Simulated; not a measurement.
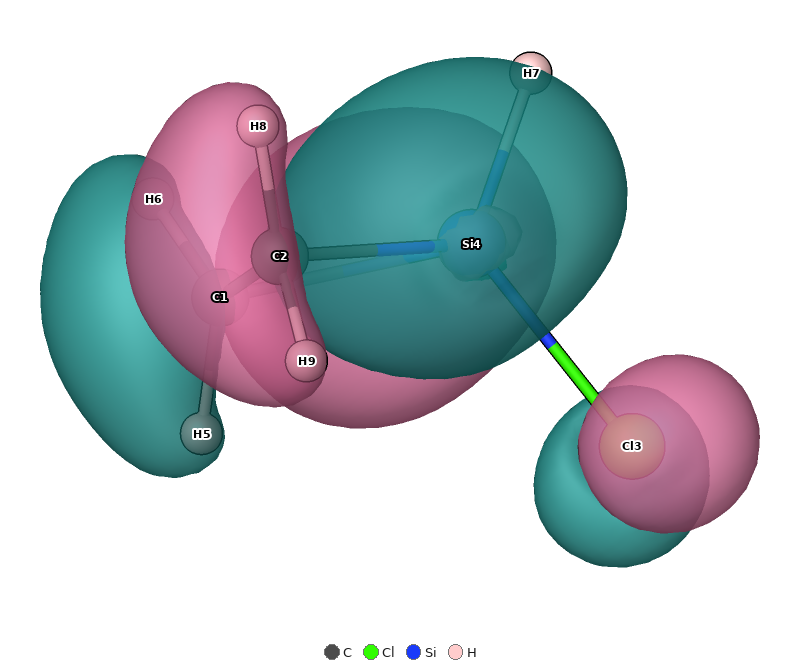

C2H5ClSi (charge +1, doublet). The LUMO (β) at ±0.1 Å⁻³ᐟ² (teal and pink are the two phases), seen at a tilt.

Geometry: PBE0-D3(BJ)/def2-SVP.

All numbers below come from isolated molecule in a Gaussian basis; Kohn-Sham density functional theory, functional PBE0.

The calculation's input:

```
crystal:
  periodic: [false, false, false]
  atoms:
    - {symbol: C, position_ang: [2.831498, -0.236831, 0.518372]}
    - {symbol: C, position_ang: [1.628483, -0.165746, -0.268651]}
    - {symbol: Cl, position_ang: [1.135394, -2.966420, 1.548479]}
    - {symbol: Si, position_ang: [1.282562, -0.979676, 1.502739]}
    - {symbol: H, position_ang: [3.561121, -1.036337, 0.332713]}
    - {symbol: H, position_ang: [3.194988, 0.653225, 1.050860]}
    - {symbol: H, position_ang: [0.644017, -0.172268, 2.553177]}
    - {symbol: H, position_ang: [1.070972, 0.778783, -0.338901]}
    - {symbol: H, position_ang: [1.442446, -0.911173, -1.053369]}
basis:
  gaussian:
    orbitals: def2-TZVPD
total_charge: 1
hamiltonian:
  xc: pbe0
magnetization:
  spin_polarized: true
  initial_magnetization: 1
output: {forces: true, orbitals: {seedname: orbitals}}
```

Launched as:

```sh
dft run input.yaml --threads 2 --pin off --max-ram 4350MiB --events-out events.jsonl --progress --plain --runs-dir runs
```

Describe this orbital and give its energy.

Its weight (Hirshfeld) is mainly on Si4 (about 35 %), C1 (about 20 %), C2 (about 20 %) and Cl3 (about 10 %). Its energy is −9.72 eV.

The run behind this (9 atoms in its input) took 7.5 s of wall time on 2 threads of Intel Xeon 6975P-C (Granite Rapids). The host was shared with other jobs. The program was a development build.
